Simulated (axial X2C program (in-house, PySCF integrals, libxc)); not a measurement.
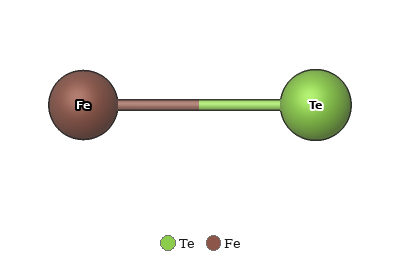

*The molecule at the reference distance of 2.446 Å.*

# Run report: TeFe⁺, relativistic diatomic calculation

TeFe⁺, single determinant with Ω = 5/2. Computed at this level: PBE0, two-component X2C with atomic mean-field Coulomb and Gaunt terms, Te dyall-cv3z, Fe dyall-cv3z (cores contracted) (axial X2C program (in-house, PySCF integrals, libxc)).

## The input
```
{"zs": [52, 26], "q": 1, "bas": ["dyall-cv3z", "dyall-cv3z"], "levels": ["PBE0", "HF", "PBE50"], "cc": true, "r0": 2.37, "thr": -1.0, "nmax": 90, "npts": 10, "nst": 2, "ntry": 6}
```

The line is the task of a batch: nuclear charges, charge, bases, the levels to run, a first guess of the distance and further settings. This report covers PBE0 with spin-orbit coupling. The log is that of the reference distance 2.446 Å.

Hardware: 1 CPU thread, shared host.

Launched within a batch (the task file carries these settings):
```bash
python <driver script> task.json out
```

## Output
```
two-component X2C + atomic mean field  PBE0
basis functions 232  fitting functions 1228  grid points 5802
iter        total energy     max residual
   1      -8062.480667640     3.40e-01
   2      -8062.484558062     5.33e-04
   3      -8062.484549177     1.42e-03
   4      -8062.484560073     2.76e-04
   5      -8062.484560394     8.42e-05
   6      -8062.484560438     2.12e-05
   7      -8062.484560440     1.05e-05
   8      -8062.484560442     2.18e-06
converged
one-electron -11637.24564020  Coulomb 3519.68880399  exact exchange -57.34754787  xc functional -175.68614595  nuclear repulsion 292.49697022  atomic mean-field constant -4.39100063
```

## The points of the curve

| R (Å) | E (hartree) | dipole (D; origin at the first atom, positive when the second is positive) | highest filled (eV) | lowest empty (eV) |
| --- | --- | --- | --- | --- |
| 2.299 | −8062.480311 | 9.36 | −12.04 | −9.61 |
| 2.373 | −8062.483736 | 9.72 | −11.94 | −9.51 |
| 2.446 | −8062.484560 | 10.06 | −11.85 | −9.40 |
| 2.532 | −8062.483092 | 10.43 | −11.74 | −9.29 |
| 2.617 | −8062.479786 | 10.76 | −11.64 | −9.18 |

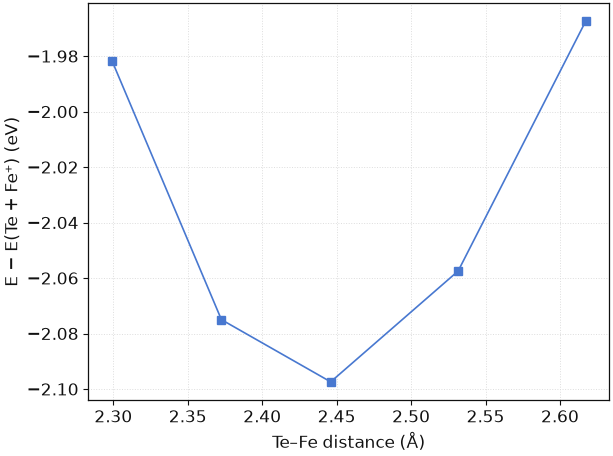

*Energy at 5 bond lengths, for one set of occupations held fixed; the line joins the points.*

A polynomial of degree 3 through 5 points gives rₑ = 2.437 Å, ωₑ = 265.5 cm⁻¹ and Bₑ = 0.07262 cm⁻¹. The minimum lies 2.10 eV below Te + Fe⁺, each computed as one determinant at the same level.

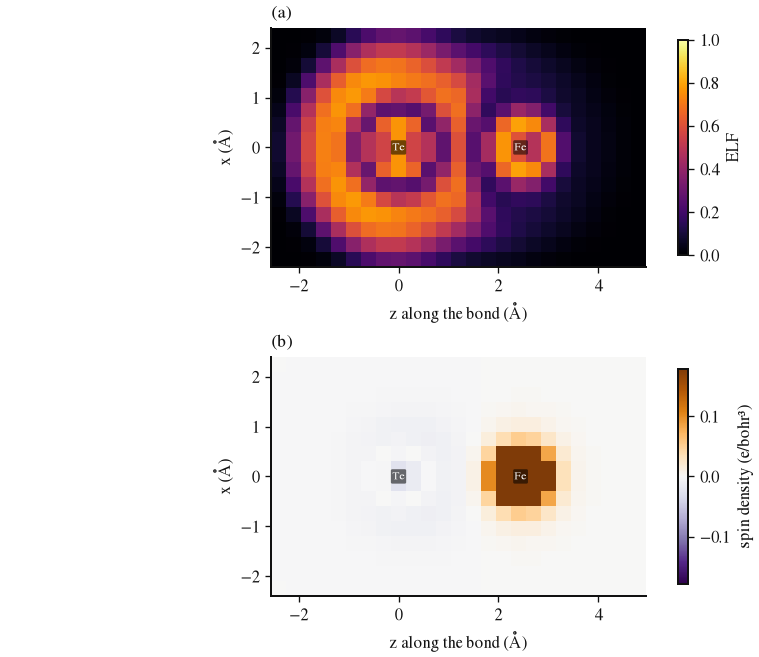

*(a) electron localisation function; (b) spin density, in a plane that holds the axis, at 2.45 Å, on points 0.3 Å apart (one half computed, the other mirrored); the structure near the nuclei is finer than these points.*

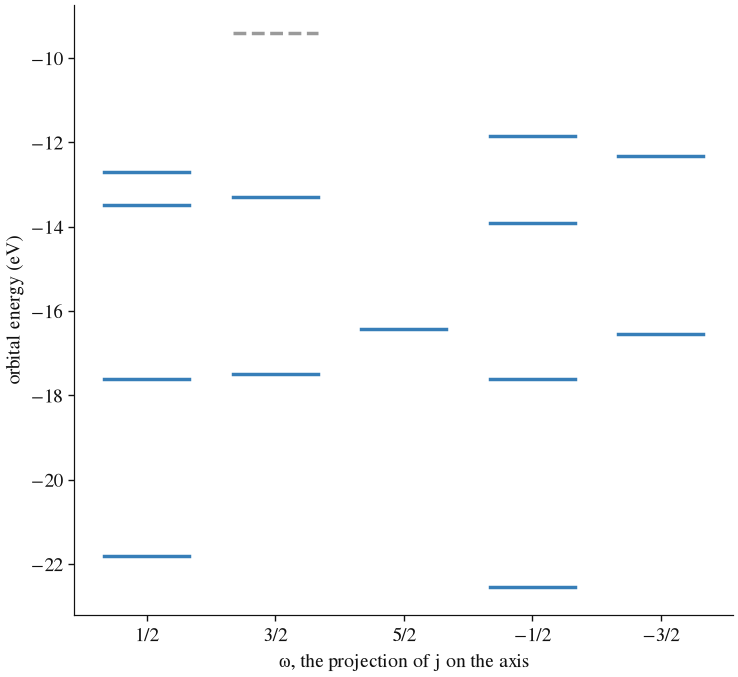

*Orbital energies near the frontier at 2.45 Å, filled (solid) and empty (dashed).*

The highest filled spinor (−1/2; 86 % Te p, 7 % Fe p) lies at −11.85 eV, the lowest empty one (3/2; 84 % Te p, 12 % Fe p) at −9.40 eV.

## Results in brief

| quantity | value |
| --- | --- |
| outcome | converged |
| bond length rₑ | 2.437 Å |
| ωₑ | 265.5 cm⁻¹ |
| energy at the minimum | −8062.48457 hartree |
| depth below the fragments | 2.10 eV |
| wall time | 9.3 s |

## Remarks

Caveats: 5 of the 10 points asked for were kept.
